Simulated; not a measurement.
# Emission and its phonon sideband, S = 17.3

A model of a colour centre with displaced harmonic modes; the modes are chosen for illustration and stand for no material. The left panel shows three vibrations and how strongly an electronic transition excites each, the right one the spectrum that follows at 0 K. The transition without any vibration lies at 2.064 eV (dashed).

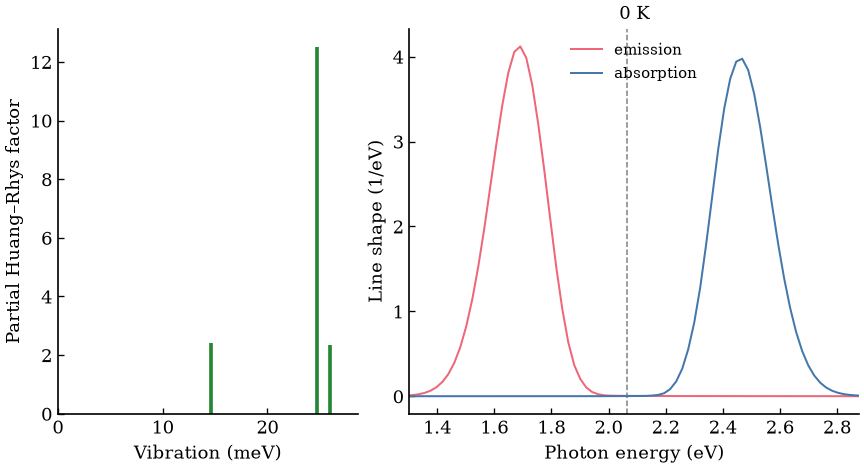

The Huang–Rhys factors add up to 17.29, the mean number of quanta that the transition leaves behind at low temperature. The mode at 24.7 meV carries the largest part of the relaxation energy, which is 0.41 eV in all. At absolute zero the zero-phonon line has a share exp(−17.29) = 3.1 × 10⁻⁸ of the line shape, before the factor of the photon energy that emission and absorption add, so the spectrum is all sideband. Emission peaks at 1.691 eV and absorption at 2.468 eV, on either side of the zero-phonon line.

Unless a measurement is named, the values are calculated.

Cost of the run (sum-sidebands (post-processing)): 0.77 s of wall time on 1 thread of Arm Neoverse N1, shared host.
